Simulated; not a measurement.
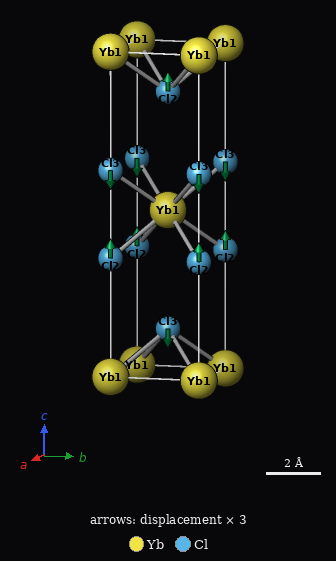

A relaxation of solid YbCl$_{2}$ (a generated structure, set up in I4/mmm) (coarse preliminary run). The starting structure is drawn; green arrows show the displacements (the part carried along by the change of the cell is left out), magnified 3 times.

Style: ball-and-stick. Shown: the conventional cell (2 times the calculation's cell), slightly off an axis. Lengths and directions refer to the drawn axes.

Method: DFT PBE, scalar-relativistic, plane waves, PAW. (plane-wave cutoff 420 eV; k-point mesh 8 × 8 × 8; occupations gaussian; smearing width 0.1 eV; no spin polarisation; cell and atoms relaxed; force threshold 0.04 eV/Å; at most 70 steps)

Question: Describe the change and its energy.

Answer: Over 5 accepted moves (7 points after the start) the energy falls by 37.1 meV per atom. Largest force component: 0.65 eV/Å at the start, 0.0088 eV/Å at the end. The pressure goes from 0.73 to 0.03 GPa. The line search rejected the trial step at point 1 of the run. The SCF was repeated once at an unchanged geometry on a basis and grid sized afresh for the cell, which shifted the energy by 1.0 meV per atom at most. The largest moves relative to the cell, 0.25 Å, are those of Cl2 and Cl3. Cl2 goes along +c. Yb stays in place. Cell: a = b 3.421 → 3.505 Å (+2.5 %), c 12.186 → 13.390 Å (+9.9 %). Volume +15.3 %. Near-neighbour distances that change, for instance: Yb1–Yb1 3.421 → 3.505 Å. Bond angles that change, for instance: Yb1–Cl2–Yb1 111.6° → 115.7°, Yb1–Cl2–Yb1 71.6° → 73.6°. The space group stays I4/mmm (No. 139). Cost: 70 s on 1 thread of AMD EPYC 7R43 64-Core Processor (Zen 3), on a shared host, peak memory 0.47 GiB.

Limits of the set-up: layers or molecules are held without a dispersion correction, so their spacing is unreliable; 4f states are treated without a Hubbard U.
